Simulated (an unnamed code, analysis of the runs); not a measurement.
# Scatterers in a linear Tl chain, part 6 of 6

Wanted: T(E), conductance and thermopower of the chain with each of a few defects.

unnamed code; DFT PBE, plane waves, PAW; relaxation of a chain's period (the session's first sound run).

So far, conductance of the junction (G₀): step 5 (transmission, 14 atoms, spin none, defect HH set into the chain) 0.723; step 8 (transmission, 12 atoms, spin none, defect two Tl replaced by S, 2 periods apart) 0.363; step 11 (transmission between the leads, 13 atoms, spin collinear, defect O set into the …) 0.264.

**12. Conductance and thermopower from T(E), 13 atoms**

This step: Landauer integrals over the computed T(E), interpolated linearly between its energies (analysis of the runs above).

This step gave:

- conductance at 300 K, interpolated from T(E): 0.2661 G₀
- thermopower at 300 K: -10.78 μV/K
- Lorenz number over L0: 1.099
- spin polarisation of the transmission: 4.131 %

T(E) held rigid; rough near sharp steps of T(E). The conductance at 300 K by shift of the leads' level:

| shift of the leads' level (eV) | conductance at 300 K (G₀) |
| --- | --- |
| -1.25 | 0.00872 |
| -1.00 | 0.188 |
| -0.75 | 0.304 |
| -0.50 | 0.256 |
| -0.25 | 0.246 |
| 0.00 | 0.266 |
| 0.25 | 0.421 |
| 0.50 | 0.485 |
| 0.75 | 0.506 |
| 1.00 | 0.646 |
| 1.25 | 0.830 |
| 1.50 | 1.08 |

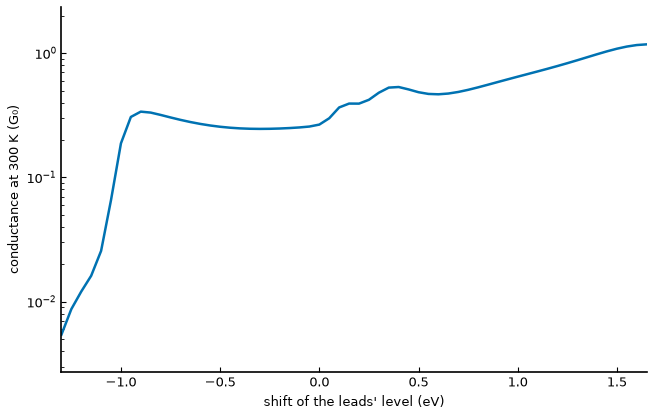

Conductance at 300 K, plotted against shift of the leads' level.

T(E) held rigid; rough near sharp steps of T(E). Thermopower at 300 K against shift of the leads' level:

```csv
shift of the leads' level (eV),thermopower at 300 K (μV/K)
-1.2,-48.2
-1.0,-101
-0.8,6.46
-0.6,4.71
-0.4,1.42
-0.2,-1.02
0.0,-10.8
0.2,-5.14
0.4,2.64
0.6,-0.528
0.8,-6.98
1.0,-7.13
1.2,-7.59
1.4,-8.01
1.6,-2.97
```

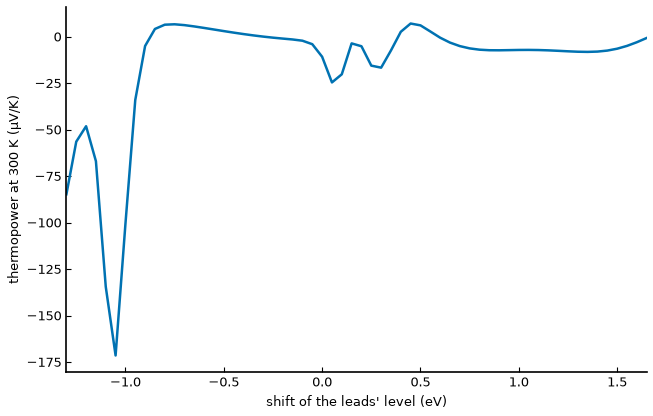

Thermopower at 300 K against shift of the leads' level.

The two levels move by half the bias each and T(E) is held rigid. Current from the zero-bias T(E) against bias:

```
bias (V)  current from the zero-bias T(E) (μA)
   0.000                                     0
   0.100                                  2.09
   0.200                                  4.36
   0.300                                  6.82
   0.400                                  9.30
   0.500                                  11.8
   0.600                                  14.5
   0.700                                  17.4
   0.800                                  20.5
   0.900                                  23.5
   1.000                                  26.4
   1.100                                  29.2
   1.200                                  32.0
   1.300                                  34.9
   1.400                                  37.9
   1.500                                  40.9
   1.600                                  44.2
   1.700                                  47.5
   1.800                                  51.0
   1.900                                  54.6
   2.000                                  58.1
```

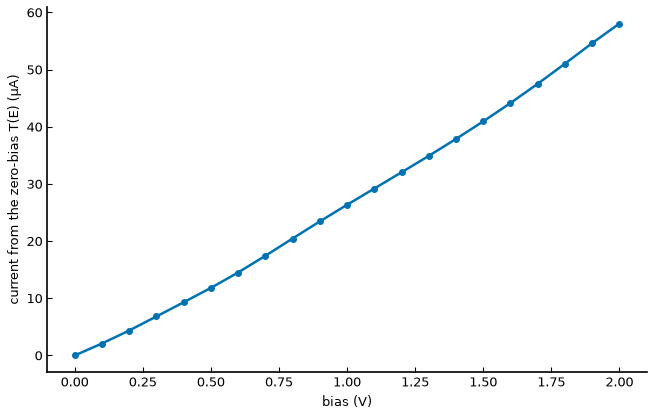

Current from the zero-bias T(E), plotted against bias.

The thermopower is -10.8 μV/K. The Lorenz ratio is 1.10, where the Wiedemann-Franz law gives 1. Moving the level by up to 0.1 eV either way gives -25 to -2.2 μV/K.

**13. A varied input**

This step: DFT PBE, plane waves, PAW; transmission of a junction in a chain; changed: output.transmission.temperature = 600.0, output.transmission.reduced_basis = false (unnamed code).

System of this step: linear Tl chain, HH set into the chain. The cell holds 14 atoms: 12 Tl and 2 H. Its edges and angles: a = 7.500 Å, b = 7.500 Å, c = 37.820 Å, α = 90.0°, β = 90.0°, γ = 90.0°. Regions: held atoms, 7 atoms (7 Tl); free atoms, 7 atoms (5 Tl and 2 H). Vacuum lies along a and b. The structure's axis is c.

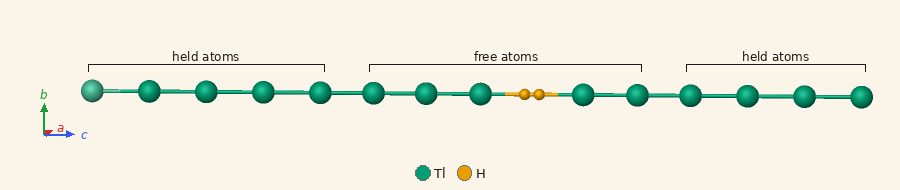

The cell of this step (thallium teal, hydrogen orange). Some periodic images of atoms are drawn too.

The atoms of the transmission run (HH set into the chain) are kept and the input is varied, to see whether the result depends on it. The ELF is not written this time.

input.yaml reads:

```yaml
crystal:
  lattice:
    - [7.5, 0.0, 0.0]
    - [0.0, 7.5, 0.0]
    - [0.0, 0.0, 37.81981719]
  atoms:
    - { symbol: Tl, position: [0.5, 0.5, 0.0] }
    - { symbol: Tl, position: [0.5, 0.5, 0.080034798] }
    - { symbol: Tl, position: [0.5, 0.5, 0.160069596] }
    - { symbol: Tl, position: [0.5, 0.5, 0.240104394] }
    - { symbol: Tl, position: [0.5, 0.5, 0.3147813222] }
    - { symbol: Tl, position: [0.5, 0.5, 0.3887301558] }
    - { symbol: Tl, position: [0.5, 0.5, 0.4650221496] }
    - { symbol: Tl, position: [0.5, 0.5, 0.6091490378] }
    - { symbol: Tl, position: [0.5, 0.5, 0.6854048577] }
    - { symbol: Tl, position: [0.5, 0.5, 0.759895606] }
    - { symbol: Tl, position: [0.5, 0.5, 0.839930404] }
    - { symbol: Tl, position: [0.5, 0.5, 0.919965202] }
    - { symbol: H, position: [0.5, 0.5, 0.5268876547] }
    - { symbol: H, position: [0.5, 0.5, 0.5473397239] }
kpoints:
  mp_grid: { grid: [1, 1, 4] }
scf:
  occupations: { method: fermi_dirac, width: 0.05 }
hamiltonian:
  xc: pbe
output:
  transmission:
    e_range: [-2, 2]
    de: 0.035
    kmesh: [1, 1]
    reduced_basis: false
    leads: [[11, 0]]
    temperature: 600.0
  dos: { projected: true, e_range: [-4, 3] }
  write_potential: true
  write_density: true
  volumetric_format: npy
```

Started as:

```
dft run input.yaml --threads 4 --pin off --max-ram 8192MiB --backend cpu --events-out ev --progress --plain --runs-dir out
```

Numbers of over 12 decimals in the logs are rounded to 6 here.

Output:

```text
[...]
Crystal: 14 atoms, lattice volume = 2127.365 Å³
Basis set: ecut = 420 eV, 41647 PW (Γ)
Bands: 95, of which v1, the nominal top of the filled ones, is band 79 counted from 1 (78 counted from 0)
Symmetry: 8 space group operations
[...]
k-points: 3 of 4 (time reversal used)
[...]
SCF iter   1: F=—  HF=-137348.268270 eV  |F-HF|=—  |Δ(HF+E_count)|=         —  Δρ=2.76e-3  dr2=4.81e0  ethr=1.77e-3  ⟨swp⟩=5.3  Hψ=922  notcnv=0
[...]
SCF iter  14: F=-137348.052572 eV  HF=-137348.052572 eV  |F-HF|=3.38e-8  |Δ(HF+E_count)|=   2.11e-8  Δρ=8.79e-7  dr2=6.10e-8  ethr=6.33e-11  ⟨swp⟩=1.3  Hψ=864  notcnv=0
SCF 1 converged in 14 iterations: F = -137348.052572 eV  dr2 = 6.10e-8
[...]
transmission: 8 of 58 steps passed
transmission: 12 of 58 steps passed
[...]
transmission: 58 of 58 steps passed
[...]
SCF converged after 14 iterations
Free energy (F): -137348.052572 eV
[...]
Internal energy: -137347.772292 eV  (E = F + TS)
E sigma→0 (E₀):  -137347.912432 eV
Entropy (-TS):   -0.280280 eV (-20.020 meV/atom)
Fermi energy:    -0.805831 eV
[...]
--- Band table (eV) ---
  k-point 0: bands = [... 75 lower, -0.9418, -0.9418, -0.8605, -0.8605, -0.7697, -0.7697, -0.5199, -0.5199, ... 12 higher]
  k-point 1: bands = [... 75 lower, -0.9388, -0.9388, -0.8713, -0.8713, -0.7552, -0.7552, -0.5369, -0.5369, ... 12 higher]
  k-point 2: bands = [... 75 lower, -0.9351, -0.9351, -0.8811, -0.8811, -0.7413, -0.7413, -0.6651, -0.5535, ... 12 higher]
--- Transmission ---
  basis      : 497 plane waves across, 58 finite elements along
  points     : 1, standing for a mesh of 1 x 1
[...]
filled         : 18.4 meV over the level at which it is neutral
    channels       : 3.000000e0 a spin
[...]
junction   : crystal 0 to crystal 0, 1.51 to 36.31 Å
    transmission   : 7.384477e-1 a spin
    conductance    : 9.5091e13 S/m² at 600 K (9.5058e13 on every other energy)
[...]
resistance     : 8.0255e-3 Ω µm² beyond half of each lead's own
```

Run time: 5.6 min. Hardware: 4 threads of Intel Xeon Platinum 8259CL at 2.50GHz (Skylake/Cascade Lake), shared host; peak memory 3.4 GiB.

This step gave:

| Quantity | Value |
| --- | --- |
| energy at zero smearing | -137347.9124 eV |
| transmission at the energy nearest the Fermi level, one spin | 0.7384 |
| step of the lead's Hamiltonian | 13.8 meV |
| conductance of the junction | 0.6903 G₀ |

Table of transmission, one spin by energy, zero at the Fermi level:

| energy (eV) | transmission, one spin |
| --- | --- |
| -2.000 | 0 |
| -1.790 | 0 |
| -1.615 | 0 |
| -1.405 | 0 |
| -1.195 | 0.0821 |
| -0.985 | 0.354 |
| -0.810 | 0.501 |
| -0.600 | 0.573 |
| -0.390 | 0.576 |
| -0.215 | 0.552 |
| -0.075 | 0.805 |
| -0.005 | 0.738 |
| 0.205 | 0.553 |
| 0.415 | 0.537 |
| 0.590 | 0.541 |
| 0.800 | 0.537 |
| 1.010 | 0.534 |
| 1.185 | 0.535 |
| 1.395 | 0.542 |
| 1.605 | 0.541 |
| 1.815 | 0.489 |

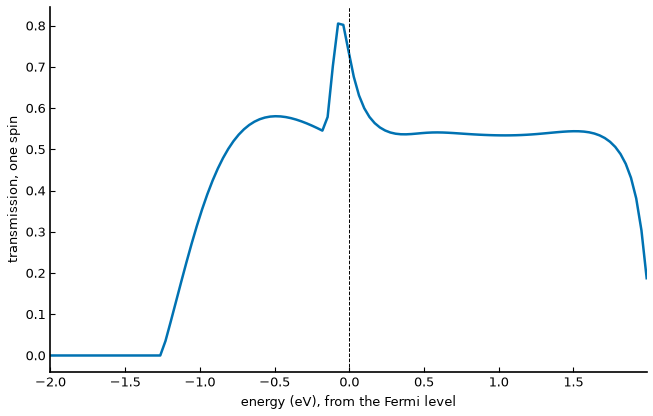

Transmission, one spin against energy.

Open channels of the lead, one spin against energy, zero at the Fermi level:

```
energy (eV)  open channels of the lead, one spin
     -1.405                                    0
     -1.195                                    1
     -0.985                                    1
     -0.810                                    1
     -0.600                                    1
     -0.390                                    1
     -0.215                                    1
     -0.005                                    3
      0.205                                    3
      0.415                                    3
      0.590                                    3
      0.800                                    3
      1.010                                    3
      1.185                                    3
      1.395                                    3
      1.605                                    3
      1.815                                    3
```

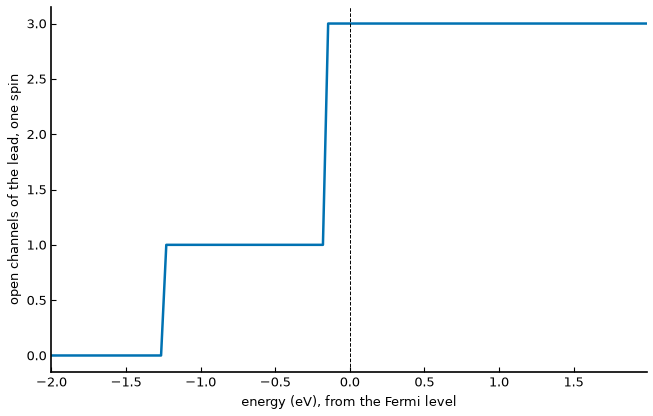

Open channels of the lead, one spin against energy.

It took 5.6 min against 59 s for the run it varies, and the conductance is 0.690 G₀ against 0.723 G₀.

Side by side:

| quantity | this run | the run it varies | difference |
| --- | --- | --- | --- |
| transmission at the energy nearest the Fermi level, one spin | 0.73845 | 0.73842 | 2.7e-5 |
| conductance of the junction (G₀) | 0.69035 | 0.72273 | -0.0324 |

**14. Outcome**

* conductance of the perfect wire: 2.99 G₀
* conductance, HH set into the chain: 0.723 G₀
* thermopower, HH set into the chain: 10.2 μV/K
* conductance, two Tl replaced by S, 2 periods apart: 0.363 G₀
* thermopower, two Tl replaced by S, 2 periods apart: 5.31 μV/K
* conductance, O set into the chain: 0.264 G₀
* thermopower, O set into the chain: -10.8 μV/K

What this shows: Summed over the computed window, 22 % of the lead's open channels pass the defect; the conductance at 300 K is 0.723 G₀. With HH set into the chain, 24 % of the conductance of that run's own lead (3.00 G₀) is left, so it blocks most of the current. With two Tl replaced by S, 2 periods apart, 12 % of the conductance of that run's own lead (2.96 G₀) is left, so it blocks most of the current. With O set into the chain, 13 % of the conductance of that run's own lead (2.03 G₀) is left, but 9 % of the perfect wire's own run (2.99 G₀): the two leads differ, so the share is not well defined. Transport is coherent and elastic here: the atoms are frozen, so scattering by vibrations plays no part. In 1 junction run the lead taken from the cell conducts 2.03 G₀ against 2.99 G₀ for the perfect chain's own run, a sign of another magnetic state or a shifted level there. The free region is short: held atoms still bear up to 0.6 eV/Å after a relaxation, and in that cell it isn't centred on the defect. Spin-orbit coupling is left out, which matters for the bands of heavy atoms. No search over magnetic orders was made; another may lie lower. In 1 run the program finds the step of the lead's Hamiltonian too large, so longer leads may change the transmission. One term of the program's error estimate for a conductance, of a junction or of the perfect wire, reaches 46 % in this session. The lead's cell of one atom keeps the chain straight and evenly spaced; a zigzag or dimerised form may lie lower.

[Logs are printed without paths, hosts, clocks, repeated set-up lines and the standing remarks that a program may print on its own settings, such as how far it seeks lower states.]

[Hosts, paths, dates, database ids (printed as entryN), source tags and the programs' standing remarks are cut or masked in the printed files.]
